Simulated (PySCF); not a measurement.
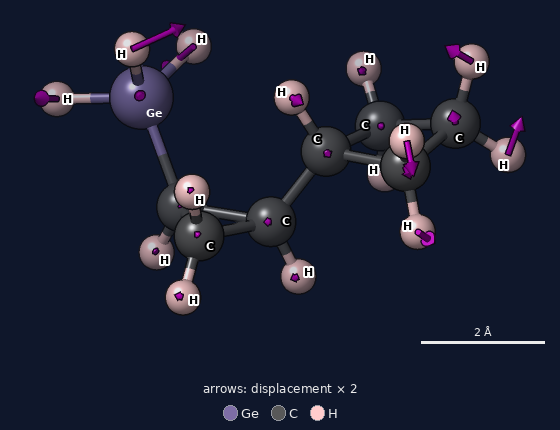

A relaxation of C₇H₁₄Ge. The starting structure is drawn; purple arrows show the displacements, magnified 2 times. The two geometries are superimposed by the best rigid fit.

Style: ball-and-stick. Shown from a free direction.

The start comes from GFN2-xTB. Its atoms were then displaced at random by about 0.01 Å.

The calculation used PySCF, PBE0-D3(BJ)/def2-SVP geometry optimisation, gas phase. 

What did the optimiser do to the structure, and how much energy did it gain?

Answer. The largest move after the best rigid fit is that of an H atom, 0.58 Å. Largest moves by element: H 0.58 Å, C 0.14 Å, Ge 0.10 Å. Some distances before and after: C–H 1.056 → 1.100 Å, Ge–H 1.505 → 1.541 Å, C–C 1.541 → 1.510 Å, C–C 1.526 → 1.497 Å. Bond angles that change, for instance: C–Ge–H 114.3° → 111.3°, C–C–H 116.3° → 113.3°, Ge–C–C 120.5° → 123.4°. Among other motions, torsion angles change about C–Ge by about 20°. The energy falls by 0.240 eV in 13 geometry steps.

Run time: the PBE0-D3(BJ)/def2-SVP geometry optimisation behind this (22 atoms in its input) took 9 min (wall time) on one thread of Arm Neoverse N1, with a peak memory of 0.93 GiB. The host was shared with other jobs, which can slow a run.
